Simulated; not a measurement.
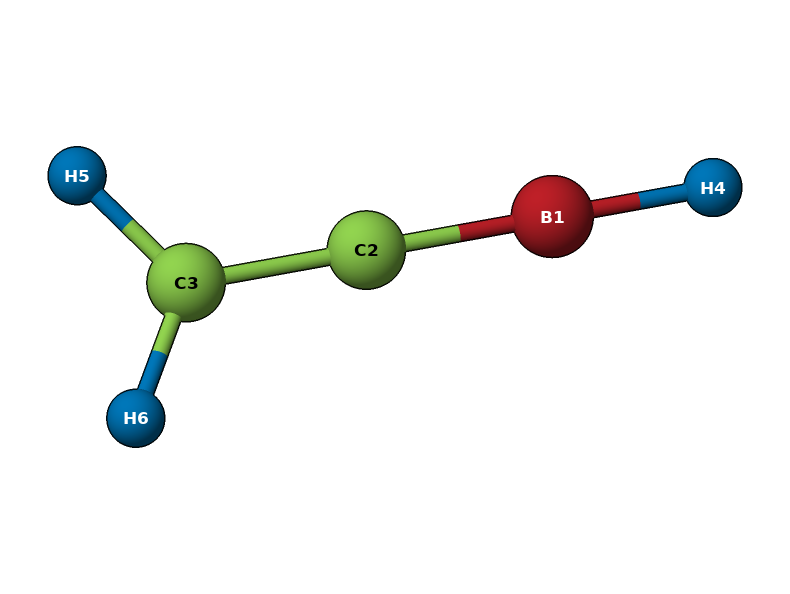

The atoms are numbered. The geometry was computed by an optimisation with PBE0-D4/def2-TZVP. No frequency run is at hand to confirm it as a minimum.

Give these bond angles: C2–B1–H4, B1–C2–C3, C2–C3–H5, H5–C3–H6.

```json
{"angle": "C2–B1–H4", "degrees": "180.0"}
{"angle": "B1–C2–C3", "degrees": "180.0"}
{"angle": "C2–C3–H5", "degrees": "122.2"}
{"angle": "H5–C3–H6", "degrees": "115.6"}
```

Cost: the PBE0-D4/def2-TZVP run behind this (6 atoms in its input) took 13 s on 2 threads of Intel Xeon Platinum 8259CL. The host was shared, so the time is rough. The program was a development build.
